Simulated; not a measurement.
# C6H9MnS6 (Mn(S2CMe)3) (quintet): what the fields show

Input

```
crystal:
  periodic: [false, false, false]
  atoms:
    - {symbol: Mn, position_ang: [-0.046347, 0.086858, 0.007825]}
    - {symbol: S, position_ang: [0.043702, 0.244091, 2.602361]}
    - {symbol: C, position_ang: [1.678895, 0.478375, 2.245444]}
    - {symbol: C, position_ang: [2.701697, 0.622002, 3.339091]}
    - {symbol: S, position_ang: [2.212401, 0.501523, 0.612232]}
    - {symbol: H, position_ang: [3.562162, 1.238253, 3.012104]}
    - {symbol: H, position_ang: [2.245421, 1.054486, 4.249963]}
    - {symbol: H, position_ang: [3.092675, -0.384526, 3.603466]}
    - {symbol: S, position_ang: [-2.408116, 0.056810, -0.349379]}
    - {symbol: C, position_ang: [-2.216884, 1.742132, -0.526272]}
    - {symbol: C, position_ang: [-3.389211, 2.636672, -0.784043]}
    - {symbol: S, position_ang: [-0.640138, 2.371473, -0.358448]}
    - {symbol: H, position_ang: [-3.095873, 3.498460, -1.415659]}
    - {symbol: H, position_ang: [-4.218547, 2.078472, -1.260251]}
    - {symbol: H, position_ang: [-3.759628, 3.042588, 0.182384]}
    - {symbol: S, position_ang: [0.210805, -2.273690, -0.057565]}
    - {symbol: C, position_ang: [0.507817, -2.101233, -1.742087]}
    - {symbol: C, position_ang: [0.727714, -3.341114, -2.564820]}
    - {symbol: S, position_ang: [0.503780, -0.569406, -2.453833]}
    - {symbol: H, position_ang: [1.331039, -3.112628, -3.463933]}
    - {symbol: H, position_ang: [1.212671, -4.140562, -1.970908]}
    - {symbol: H, position_ang: [-0.256015, -3.729057, -2.907671]}
basis:
  gaussian: {orbitals: def2-TZVP, initial_orbitals: start.molden}
magnetization: {spin_polarized: true, initial_magnetization: 4}
hamiltonian: {xc: pbe0, dispersion: d4}
scf: {omitted_lower_state_checks: [starts]}
output: {forces: true, orbitals: {seedname: orbitals}}
```

Command:

```sh
dft run in.yaml --threads 8 --pin off --events-out ev --progress --plain --max-ram 19148MiB
```

Geometry: PBE-D4/def2-SVP; ⟨S²⟩ = 6.18, above the pure value of 6.00; not at a stationary point (largest force 0.9 eV/Å).

Computed with UKS PBE0-D4/def2-TZVP.

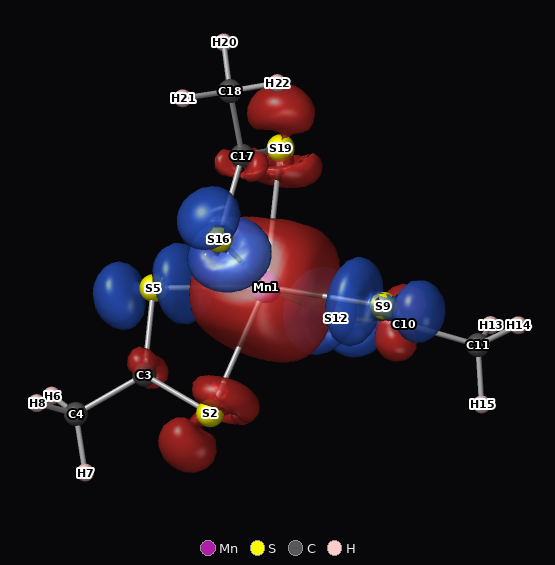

Figure 1. Isosurfaces of the spin density at +0.015 (red) and −0.015 e/Å³ (blue), seen at a tilt.

**Describe the spin distribution.**

The unpaired spin (4 electrons) lies mostly on Mn1 (about 3.9), S19 (about 0.1) and S2 (about 0.1), in electrons by Hirshfeld's partition, with opposite, polarisation-induced spin on S9, S12, S16 and S5.

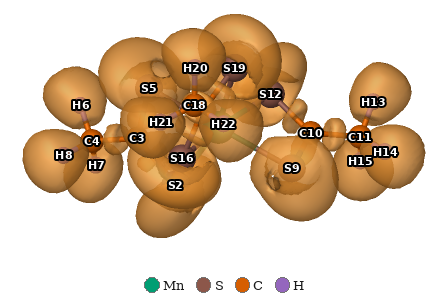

Figure 2. Isosurface of the ELF at 0.8 (orange), seen from one side. Only the valence region is drawn (cores and ρ < 0.01 e/Å³ removed).

**Identify the bonds, lone pairs and shells in this picture.**

The surface consists of three regions between bonded C–C atoms (shared pairs), six regions between bonded C–S atoms (shared pairs), nine regions around hydrogen nuclei and six regions wrapped around S (the valence shell of each). Profiles from the grid: C–C (1.50 Å): the ELF peaks at about 0.95 between the atoms (a shared electron pair). C–S (1.69 Å): the ELF peaks at about 0.90 between the atoms: a covalent bond.

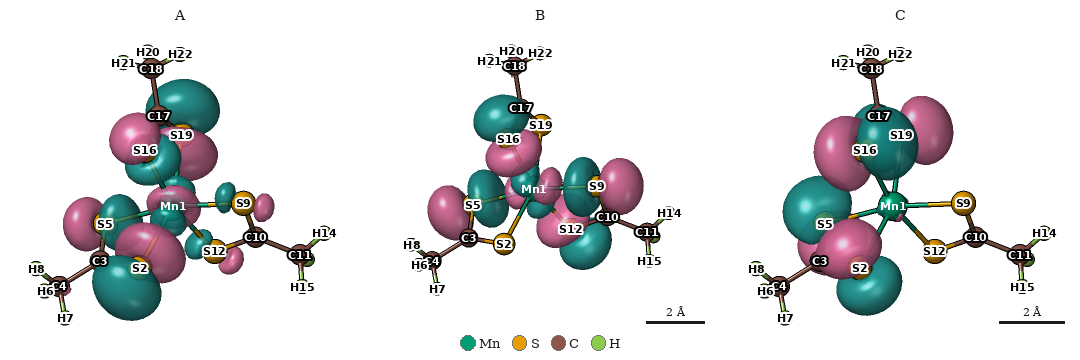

Figure 3. Three frontier orbitals at ±0.08 Å⁻³ᐟ² (teal and pink are the two phases), in no order.

**Order the three orbitals by energy and name them. All are α orbitals.**

C is the HOMO−1 (α) (−6.80 eV). By Hirshfeld shares it lies mainly on S16 (about 25 %), S5 (about 25 %), S19 (about 20 %) and S2 (about 20 %); largely a combination of lone pairs on S16, S5, S19 and S2. A is the HOMO (α) (−5.74 eV). Its weight (Hirshfeld) is mainly on S19 (about 25 %), S2 (about 25 %), Mn1 (about 20 %), S16 (about 10 %) and S5 (about 10 %). B is the LUMO (α) (−3.53 eV). By Hirshfeld shares it lies mainly on Mn1 (about 35 %), S9 (about 15 %), S12 (about 15 %), S16 (about 15 %) and S5 (about 15 %).

**What is the gap between the highest occupied and lowest empty α orbitals?**

2.21 eV between the orbital energies.

The PBE0-D4/def2-TZVP single point behind this (22 atoms in its input) took 74 s (wall time) on 8 threads of Arm Neoverse V2. The host was shared, and the program was a development build.
